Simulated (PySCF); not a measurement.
```yaml
atoms:
  - { symbol: O, position_ang: [3.1342, -1.2075, -0.7887] }
  - { symbol: C, position_ang: [3.0607, -0.1287, -0.3021] }
  - { symbol: N, position_ang: [1.8193, 0.4551, 0.0559] }
  - { symbol: C, position_ang: [0.6665, -0.1819, -0.1372] }
  - { symbol: C, position_ang: [-0.5763, 0.3296, 0.1872] }
  - { symbol: C, position_ang: [-1.7548, -0.3904, -0.0410] }
  - { symbol: C, position_ang: [-2.9990, 0.1017, 0.2753] }
  - { symbol: Cl, position_ang: [-4.4012, -0.7539, 0.0035] }
  - { symbol: H, position_ang: [3.9022, 0.5358, -0.0715] }
  - { symbol: H, position_ang: [1.8211, 1.3839, 0.4687] }
  - { symbol: H, position_ang: [0.7676, -1.1679, -0.5830] }
  - { symbol: H, position_ang: [-0.6461, 1.3148, 0.6302] }
  - { symbol: H, position_ang: [-1.6794, -1.3745, -0.4850] }
  - { symbol: H, position_ang: [-3.1154, 1.0836, 0.7209] }
```

Geometry: GFN2-xTB.

Method: UKS B3LYP, pcH-1 on C Cl H N O, non-relativistic, mean-field spin-orbit, GIAO (PySCF 2.14.0, density-fitted response routines).

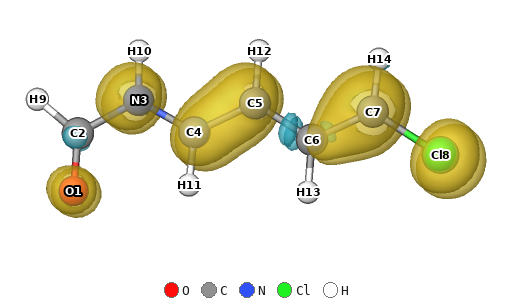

C₅H₆ClNO (SMILES O=CN[CH+][CH]/C=C/Cl) (charge +1, doublet). Isosurfaces of the spin density (α minus β) at +0.015 (yellow) and −0.015 e/Å³ (cyan), seen across its widest extent.

Describe the spin distribution.

The unpaired spin (1 electron) lies mostly on C7 (about 0.3), C5 (about 0.2), Cl8 (about 0.2), C4 (about 0.1) and N3 (about 0.1), in electrons by Hirshfeld's partition.

Timing: the PySCF run behind this (14 atoms in its input) took 84 s of wall time on one thread of Arm Neoverse V2, with a peak memory of 0.95 GiB. The host was shared with other jobs, which can slow a run.
